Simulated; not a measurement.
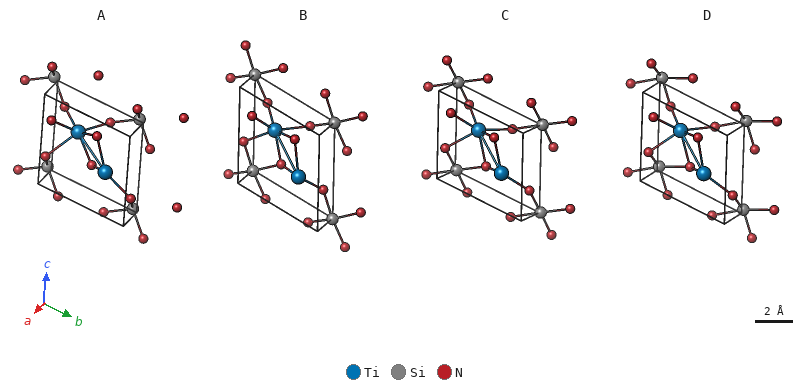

4 geometries from one relaxation of a crystal of Ti$_{2}$SiN$_{4}$ (built on the K2PdF4-12 type type), in shuffled order. A ball-and-stick model of the cell of the calculation, reduced to other axes, seen slightly off an axis. Lengths and directions refer to the drawn axes.

Case: shaken.

These are results of DFT, PBEsol, plane waves, PAW, not measurements. Set-up: plane-wave cutoff 420 eV; k-point mesh 4 × 4 × 6; occupations fermi dirac; smearing width 0.05 eV; no spin polarisation; cell and atoms relaxed; force threshold 0.01 eV/Å; at most 120 steps.

Question: Order the frames from highest to lowest energy.

Answer: B, C, D, A. They are steps 0, 9, 17, 39, at +223 meV per atom, +80.4 meV per atom, +45.2 meV per atom relative to the last. After 33 accepted moves (39 points after the start) the energy has fallen by 223 meV per atom. The largest force component goes from 2.5 to 0.0028 eV/Å. The pressure goes from −1.66 to 0.01 GPa. The line search rejected the trial steps at points 13, 15, 37 of the run, counted from 0. At 3 points the geometry stayed and the basis and grid were re-selected for the new cell (energy shift of 6.7 meV per atom at most each time). The largest move relative to the cell is that of an N atom, 0.85 Å along [3 1 −1]. By element the largest moves are N 0.85 Å, Si 0.59 Å, Ti 0.22 Å. The volume changes by +1.1 %, with a 3.015 → 2.959 Å (−1.9 %), b 5.067 → 5.241 Å (+3.4 %), c 5.295 → 4.942 Å (−6.7 %), α 118.2° → 109.7°, β 94.3° → 95.8°, γ 91.0° → 86.9°. Among the contacts that change: N–Si 3.114 → 1.790 Å, N–Ti 2.066 → 3.082 Å, N–Si 1.895 → 2.879 Å, Ti–Ti 3.178 → 3.573 Å. New near contacts form, among them: N–Si (3.11 → 1.79 Å). Near contacts open, among them: N–Si (1.90 → 2.88 Å), N–Ti (2.07 → 3.08 Å). Among the angles between lasting bonds that change: N–Si–N 172.5° → 113.8°, Ti–N–Si 149.1° → 125.0°, Ti–N–Si 108.2° → 131.8°. The space group stays P1 (No. 1).

Timing: the PBEsol relaxation behind this (7 atoms in its input) took 4.8 min on 4 threads of AMD EPYC (Zen 3), with a peak memory of 0.45 GiB. Launch command: `dft run input.yaml --threads 4 --pin off --max-ram 4608MiB --backend cpu --events-out ev --progress --plain --runs-dir out`. The host was shared with other jobs. The program was a development build.
